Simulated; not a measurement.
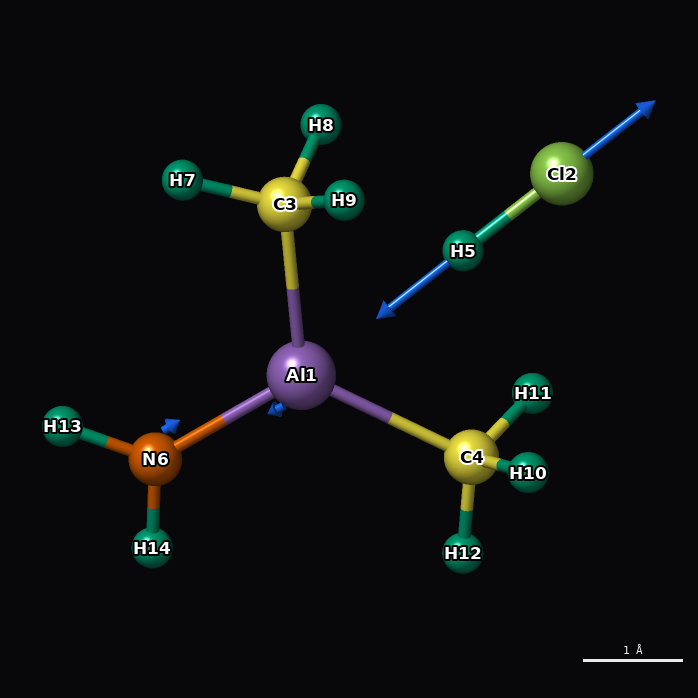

Arrows show the forces on the atoms, 3 Å of arrow for 1 eV/Å; forces under a tenth of the largest aren't drawn. Level of theory: PBE0-D4/def2-SVP.

Which bond do the forces act along most?

Cl2–H5, now 1.276 Å: the forces push its atoms apart, so a first step downhill lengthens it.

List the force components in the frame of the picture (x right, y up, z towards the viewer), in eV/Å.

```tsv
atom	Fx	Fy	Fz
Al1	−0.06	−0.03	−0.02
Cl2	0.24	0.19	0.02
C3	0.00	0.02	0.01
C4	0.00	0.00	0.00
H5	−0.25	−0.19	−0.02
N6	0.06	0.04	0.02
H7	0.02	0.00	−0.01
H8	0.00	−0.02	0.01
H9	−0.02	0.00	−0.02
H10	0.00	0.00	0.00
H11	0.00	0.00	0.00
H12	0.00	0.00	0.00
H13	0.00	0.00	0.00
H14	0.00	0.00	0.00
```

Run time: the PBE0-D4/def2-SVP run behind this (14 atoms in its input) took 48 s of wall time on 8 threads of Arm Neoverse V2. The host was shared, so the time is rough. The program was a development build.
